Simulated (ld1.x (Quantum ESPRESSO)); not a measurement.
**Pseudopotential generation for P: RRKJ, PBE**

Aim: build the potential from the settings below, then test how well it stands in for the atom: other configurations, scattering, ghost states and the plane-wave cutoff that it needs.

The numbers are computed with ld1.x (Quantum ESPRESSO) 7.5 (PBE, scalar-relativistic, spin-unpolarised reference atom).

## Step 1: The atom and the settings

The settings as typed:

| Property | Result |
| --- | --- |
| element | phosphorus (P, Z = 15) |
| type | norm-conserving RRKJ (Kleinman–Bylander form) |
| frozen core | [Ne] |
| valence charge | 5 |
| reference configuration | 3s2 3p3 |
| partial waves | 3p (bound): rc 1.60 bohr; 3d channel at 0.15 Ry: rc 1.40 bohr; 3s (bound): rc 1.10 bohr |
| local potential | the s channel |
| core correction | not asked for |

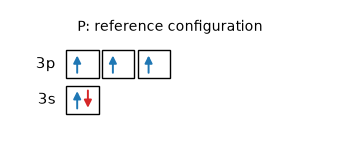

The outer shells as boxes. The arrows follow Hund's rule for the drawing; the calculation itself is spin-unpolarised.

An earlier all-electron run gives the scale for the radii.

All-electron outer shells of the reference configuration (PBE, scalar-relativistic, ld1.x):

```csv
shell,level (eV),outermost node (bohr),outermost maximum (bohr)
2s,-173.99,0.14,0.42
2p,-124.49,–,0.36
3s,-13.97,0.65,1.58
3p,-5.51,0.64,1.83
```

## Step 2: The generation run

P.in reads:

```
 &input
   title='P', zed=15., rel=1, dft='PBE', iswitch=3,
   config='[Ne] 3s2 3p3 3d-2',
   nld=3, rlderiv=1.75, eminld=-3.0, emaxld=5.0, deld=0.02
 /
 &inputp
   pseudotype=2, tm=.false., rho0=0.01, lloc=0,
   nlcc=.false.,
   file_pseudopw='P.UPF', file_wfcaegen='ae.wfc', file_wfcncgen='nc.wfc', file_beta='beta', file_chi='chi'
 /
3
3P  2  1   3.00   0.00  1.60  1.60  0.0
3D  3  2  -2.00   0.15  1.40  1.40  0.0
3S  1  0   2.00   0.00  1.10  1.10  0.0
 &test
   configts(1)='3s2 3p3'
 /
```

On the command line:

```bash
$ ld1.x < P.in > P.out
```

What the program wrote to P.out (without the banner and most projector matrices):

```text
     Program LD1 v.7.5
     --------------------------- All-electron run ----------------------------

     P
     scalar relativistic calculation

     atomic number is 15.00
     dft =PBE   lsd =0 sic =0 latt =0  beta=0.20 tr2=1.0E-14
     Exchange-correlation= PBE
                           (   1   4   3   4   0   0   0)
     mesh =1147 r(mesh) = 101.18493 a.u. xmin = -7.00 dx = 0.01250
     1 Ry =  13.60569312 eV, c = 137.03599908

     n l     nl                  e(Ry)          e(Ha)          e(eV)
     1 0     1S 1( 2.00)      -153.1838       -76.5919     -2084.1715
     2 0     2S 1( 2.00)       -12.7881        -6.3941      -173.9915
     2 1     2P 1( 6.00)        -9.1501        -4.5751      -124.4937
     3 0     3S 1( 2.00)        -1.0267        -0.5134       -13.9693
     3 1     3P 1( 3.00)        -0.4047        -0.2024        -5.5068

     final scf error:  5.1E-15 reached in  24 iterations

     Etot =    -683.805637 Ry,    -341.902819 Ha,   -9303.649656 eV

     Ekin =     685.944791 Ry,     342.972395 Ha,    9332.754320 eV
     Encl =   -1630.856241 Ry,    -815.428120 Ha,  -22188.929539 eV
     Eh   =     307.091979 Ry,     153.545990 Ha,    4178.199232 eV
     Exc  =     -45.986166 Ry,     -22.993083 Ha,    -625.673668 eV

     normalization and overlap integrals

     s(1S/1S) =  1.000000  <r> =   0.1036  <r2> =    0.0144  r(max) =   0.0675
     s(2S/2S) =  1.000000  <r> =   0.5197  <r2> =    0.3221  r(max) =   0.4187
     s(2P/2P) =  1.000000  <r> =   0.4853  <r2> =    0.2957  r(max) =   0.3559
     s(3S/3S) =  1.000000  <r> =   1.8959  <r2> =    4.1855  r(max) =   1.5753
     s(3P/3P) =  1.000000  <r> =   2.3728  <r2> =    6.7870  r(max) =   1.8302

     ------------------------ End of All-electron run ------------------------

     --------------------- Generating NC pseudopotential ---------------------

      Generating local pot.: lloc=0, matching radius rcloc =   1.1000

      Wfc   3P  rcut= 1.595  Estimated cut-off energy=       67.58 Ry
      This function has    0 nodes for 0 < r <    1.595

      Wfc   3D  rcut= 1.408  Estimated cut-off energy=      113.39 Ry
      This function has    0 nodes for 0 < r <    1.408

     ------------------- End of pseudopotential generation -------------------

     [... the all-electron block is printed once more ...]


     Computing logarithmic derivative in   1.75193
     Computing logarithmic derivative in   1.75193
     Computing the partial wave expansion
       no projector for channel:   0
     R is outside the sphere for l=    1 j= 0.00
     R is outside the sphere for l=    2 j= 0.00

     ---------------------- Testing the pseudopotential ----------------------

     P
     scalar relativistic calculation

     atomic number is 15.00   valence charge is  5.00
     dft =PBE   lsd =0 sic =0 latt =0  beta=0.20 tr2=1.0E-14
     mesh =1147 r(mesh) = 101.18493 xmin = -7.00 dx = 0.01250

     n l     nl             e AE (Ry)        e PS (Ry)    De AE-PS (Ry)
     1 0     3S   1( 2.00)       -1.02672       -1.02671       -0.00001
     2 1     3P   1( 3.00)       -0.40475       -0.40475        0.00000

     eps = 2.0E-15  iter = 20

     Etot =    -683.805637 Ry,    -341.902819 Ha,   -9303.649656 eV
     Etotps =   -12.806430 Ry,      -6.403215 Ha,    -174.240359 eV

     Ekin =       4.758466 Ry,       2.379233 Ha,      64.742228 eV
     Encl =     -24.474205 Ry,     -12.237102 Ha,    -332.988517 eV
     Ehrt =      10.402425 Ry,       5.201212 Ha,     141.532198 eV
     Ecxc =      -2.960450 Ry,      -1.480225 Ha,     -40.278975 eV
     Epseu=      -0.532666 Ry,      -0.266333 Ha,      -7.247293 eV

     ---------------------- End of pseudopotential test ----------------------
```

Run time: 0.81 s. Hardware: 1 thread of Neoverse-V2, shared host. This counts the later configuration tests of the new file too.

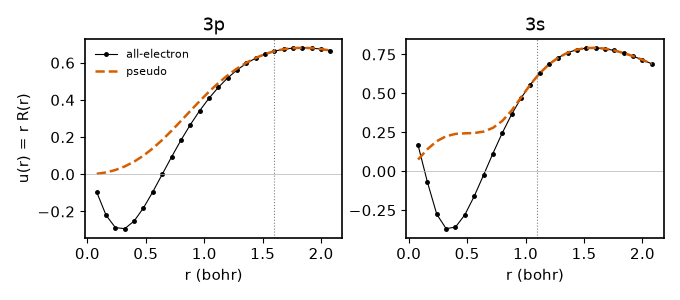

Bound waves of the atom and their pseudo partners (3p, 3s), with the matching radii dotted. The curves join 26 sampled radii.

## Step 3: Testing the new file in other configurations

P.test.in reads:

```
 &input
   title='P', zed=15., rel=1, dft='PBE', iswitch=2,
   config='[Ne] 3s2 3p3 3d-2'
 /
 &test
   file_pseudo='P.UPF', nconf=8,
   configts(1)='3s2 3p3',
   configts(2)='3s2 3p2',
   configts(3)='3s2 3p1',
   configts(4)='3s2 3p0',
   configts(5)='3s1 3p0',
   configts(6)='3s2 3p2.5',
   configts(7)='3s2 3p3.3',
   configts(8)='3s1 3p3'
 /
```

On the command line:

```bash
$ ld1.x < P.test.in > P.test.out
```

P.test.out, the pseudopotential blocks:

```text
     ---------------------- Testing the pseudopotential ----------------------

     P
     scalar relativistic calculation

     atomic number is 15.00   valence charge is  5.00
     dft =PBE   lsd =0 sic =0 latt =0  beta=0.20 tr2=1.0E-14
     mesh =1147 r(mesh) = 101.18493 xmin = -7.00 dx = 0.01250

     n l     nl             e AE (Ry)        e PS (Ry)    De AE-PS (Ry)
     1 0     3S   1( 2.00)       -1.02672       -1.02671       -0.00001
     2 1     3P   1( 3.00)       -0.40475       -0.40475        0.00000

     eps = 6.0E-15  iter = 22

     Etot =    -683.805637 Ry,    -341.902819 Ha,   -9303.649656 eV
     Etotps =   -12.806430 Ry,      -6.403215 Ha,    -174.240359 eV

     Ekin =       4.758466 Ry,       2.379233 Ha,      64.742228 eV
     Encl =     -24.474205 Ry,     -12.237102 Ha,    -332.988517 eV
     Ehrt =      10.402425 Ry,       5.201212 Ha,     141.532198 eV
     Ecxc =      -2.960450 Ry,      -1.480225 Ha,     -40.278975 eV
     Epseu=      -0.532666 Ry,      -0.266333 Ha,      -7.247293 eV

     ---------------------- End of pseudopotential test ----------------------

     ---------------------- Testing the pseudopotential ----------------------

     P
     [...]
     n l     nl             e AE (Ry)        e PS (Ry)    De AE-PS (Ry)
     1 0     3S   1( 2.00)       -1.71157       -1.71102       -0.00055
     2 1     3P   1( 2.00)       -1.04479       -1.04374       -0.00105

     eps = 5.7E-15  iter = 20

     Etot =    -683.090526 Ry,    -341.545263 Ha,   -9293.920070 eV
     Etotps =   -12.091678 Ry,      -6.045839 Ha,    -164.515659 eV
     dEtot_ae =       0.715111 Ry
     dEtot_ps =       0.714752 Ry,   Delta E=       0.000359 Ry

     [...]
     ---------------------- End of pseudopotential test ----------------------

     ---------------------- Testing the pseudopotential ----------------------

     P
     [...]
     n l     nl             e AE (Ry)        e PS (Ry)    De AE-PS (Ry)
     1 0     3S   1( 2.00)       -2.49572       -2.49337       -0.00235
     2 1     3P   1( 1.00)       -1.78418       -1.77971       -0.00447

     eps = 4.1E-15  iter = 15

     Etot =    -681.683247 Ry,    -340.841624 Ha,   -9274.773072 eV
     Etotps =   -10.686806 Ry,      -5.343403 Ha,    -145.401398 eV
     dEtot_ae =       2.122390 Ry
     dEtot_ps =       2.119625 Ry,   Delta E=       0.002765 Ry

     [...]
     ---------------------- End of pseudopotential test ----------------------

     ---------------------- Testing the pseudopotential ----------------------

     P
     [...]
     n l     nl             e AE (Ry)        e PS (Ry)    De AE-PS (Ry)
     1 0     3S   1( 2.00)       -3.35247       -3.34515       -0.00732  !
     2 1     3P   1( 0.00)       -2.59815       -2.58472       -0.01343  !

     eps = 8.5E-15  iter = 12

     Etot =    -679.497469 Ry,    -339.748735 Ha,   -9245.034047 eV
     Etotps =    -8.509151 Ry,      -4.254575 Ha,    -115.772892 eV
     dEtot_ae =       4.308168 Ry
     dEtot_ps =       4.297280 Ry,   Delta E=       0.010888 Ry

     [...]
     ---------------------- End of pseudopotential test ----------------------

     ---------------------- Testing the pseudopotential ----------------------

     P
     [...]
     n l     nl             e AE (Ry)        e PS (Ry)    De AE-PS (Ry)
     1 0     3S   1( 1.00)       -4.29705       -4.27668       -0.02037  !
     2 1     3P   1( 0.00)       -3.50109       -3.47135       -0.02973  !

     eps = 3.8E-16  iter = 12

     Etot =    -675.675139 Ry,    -337.837569 Ha,   -9193.028591 eV
     Etotps =    -4.698439 Ry,      -2.349220 Ha,     -63.925521 eV
     dEtot_ae =       8.130498 Ry
     dEtot_ps =       8.107991 Ry,   Delta E=       0.022507 Ry

     [...]
     ---------------------- End of pseudopotential test ----------------------

     ---------------------- Testing the pseudopotential ----------------------

     P
     [...]
     n l     nl             e AE (Ry)        e PS (Ry)    De AE-PS (Ry)
     1 0     3S   1( 2.00)       -1.35452       -1.35434       -0.00018
     2 1     3P   1( 2.50)       -0.71036       -0.71003       -0.00034

     eps = 6.2E-15  iter = 21

     Etot =    -683.528192 Ry,    -341.764096 Ha,   -9299.874819 eV
     Etotps =   -12.529039 Ry,      -6.264520 Ha,    -170.466265 eV
     dEtot_ae =       0.277445 Ry
     dEtot_ps =       0.277391 Ry,   Delta E=       0.000055 Ry

     [...]
     ---------------------- End of pseudopotential test ----------------------

     ---------------------- Testing the pseudopotential ----------------------

     P
     [...]
     n l     nl             e AE (Ry)        e PS (Ry)    De AE-PS (Ry)
     1 0     3S   1( 2.00)       -0.84720       -0.84721        0.00002
     2 1     3P   1( 3.30)       -0.23793       -0.23801        0.00008

     eps = 2.6E-15  iter = 24

     Etot =    -683.901688 Ry,    -341.950844 Ha,   -9304.956491 eV
     Etotps =   -12.902500 Ry,      -6.451250 Ha,    -175.547450 eV
     dEtot_ae =      -0.096051 Ry
     dEtot_ps =      -0.096069 Ry,   Delta E=       0.000019 Ry

     [...]
     ---------------------- End of pseudopotential test ----------------------

     ---------------------- Testing the pseudopotential ----------------------

     P
     [...]
     n l     nl             e AE (Ry)        e PS (Ry)    De AE-PS (Ry)
     1 0     3S   1( 1.00)       -1.76236       -1.75860       -0.00376
     2 1     3P   1( 3.00)       -1.08858       -1.08830       -0.00027

     eps = 8.7E-15  iter = 13

     Etot =    -682.420191 Ry,    -341.210095 Ha,   -9284.799698 eV
     Etotps =   -11.422451 Ry,      -5.711226 Ha,    -155.410364 eV
     dEtot_ae =       1.385446 Ry
     dEtot_ps =       1.383979 Ry,   Delta E=       0.001467 Ry

     [...]
     ---------------------- End of pseudopotential test ----------------------
```

Excitation and ionisation energies from 3s2 3p3, with the error of the potential.

```csv
valence configuration,charge,ΔE all-electron (eV),error AE − PS (meV)
3s2 3p2,+1,9.730,+4.9
3s2 3p1,+2,28.877,+38
3s2 3p0,+3,58.616,+148
3s1 3p0,+4,110.621,+306
3s2 3p2.5,+0.5,3.775,+0.7
3s2 3p3.3,-0.3,-1.307,+0.3
3s1 3p3,+1,18.850,+20
```

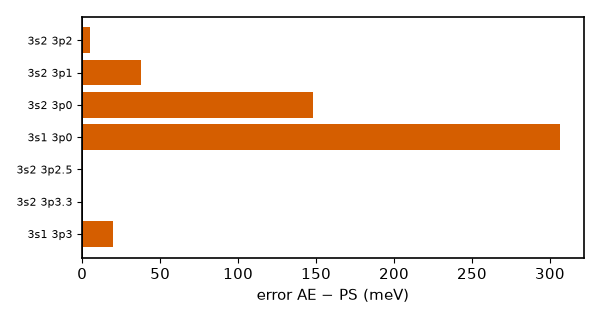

Error of the potential in each test configuration.

## Step 4: Does it scatter like the atom?

Taken from the files of the generation run. The phase is arctan(r·u′/u) with u = r·R, unwrapped, with energies in Ry. A pole is an energy at which the radial function vanishes at the test radius. The pseudo phase is shifted by a multiple of π to meet the all-electron one at the reference energy. Levels narrower than the energy grid can be missing from the poles. The last column is the largest difference on the grid between −1 and +1 Ry.

```tsv
channel	radius (bohr)	reference (Ry)	poles AE	poles PS	window around the reference with phases within 0.05 rad (Ry)	largest difference near zero (rad)
s	1.75	-1.03	2.86	2.13	below 2.1	0.021
p	1.75	-0.40	3.91	3.38	below 4.0	0.014
d	1.75	0.15	4.44	4.56	the whole range	0.001
```

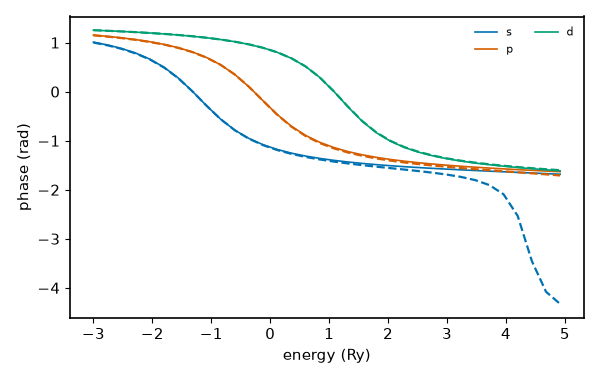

All-electron (solid) and pseudo (dashed) phases against energy.

## Step 5: Plane-wave convergence, by spherical Bessel functions

A separate test, outside the generator: the pseudo-atom's Hamiltonian at the reference potential is diagonalised in spherical Bessel functions j_l(qr) that vanish at 20 bohr, with q² up to the cutoff.

All-electron valence levels (Ry): 3p -0.4047, 3s -1.0267. The lowest levels of each channel (Ry) by cutoff; the last column sums, over occupied levels, occupation times the distance from the level at 400 Ry. A positive value at high cutoff is not a bound level.

| cutoff (Ry) | p #1 | d #1 | s #1 | f #1 | Σ f·Δε (mRy) |
| --- | --- | --- | --- | --- | --- |
| 8 | -0.3975 | 0.0641 | -0.8624 | 0.1143 | 350.5 |
| 21 | -0.4018 | 0.0638 | -0.9232 | 0.1143 | 216.1 |
| 45 | -0.4047 | 0.0636 | -0.9948 | 0.1143 | 64.0 |
| 70 | -0.4048 | 0.0636 | -1.0237 | 0.1143 | 6.0 |
| 120 | -0.4048 | 0.0636 | -1.0258 | 0.1143 | 1.9 |
| 180 | -0.4048 | 0.0636 | -1.0263 | 0.1143 | 0.9 |
| 230 | -0.4048 | 0.0636 | -1.0264 | 0.1143 | 0.5 |
| 400 | -0.4048 | 0.0636 | -1.0267 | 0.1143 | 0.0 |

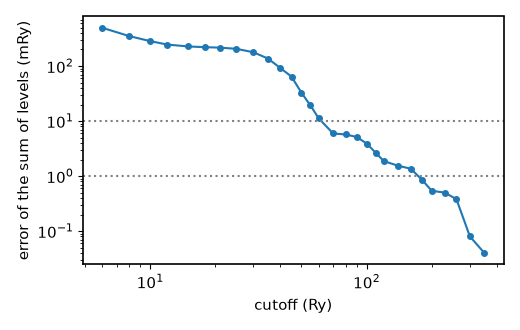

Occupation-weighted error of the valence levels against the cutoff; the dotted lines mark 10 and 1 mRy.

The sum stays within 10 mRy from 70 Ry and within 1 mRy from 180 Ry. The sum leaves out empty levels, which can need more. Ghost test: no level below the all-electron spectrum of its channel (p, d, s, f tested).

## Step 6: Summary of results

| quantity | value |
| --- | --- |
| cutoffs for 10 and 1 mRy, occupied levels | 70 Ry and 180 Ry |
| bound ghosts | none found |
| largest test error (AE − PS) | +306 meV, for 3s1 3p0 |
| largest phase difference near zero energy, channels read | 0.021 rad |

What this shows: The worst unpolarised test, 3s1 3p0, is off by 306 meV on 110.6 eV; by total energies transferability rates as fair for so large an energy. That test lies far up in energy; among those under 40 eV, nearer to bonding, the largest error is 38 meV. The potential is of middling hardness: the looser tolerance needs 70 Ry. The tighter tolerance needs 180 Ry, and converged work needs a cutoff nearer that. The slowest occupied level is 3s: taken alone it needs 120 Ry to come within 1 mRy, against 30 Ry for 3p. The Bessel-basis test finds no level below the valence levels. Near zero energy the phases of the channels with partial waves agree within 0.021 rad. All of this concerns the isolated atom, not yet a solid.
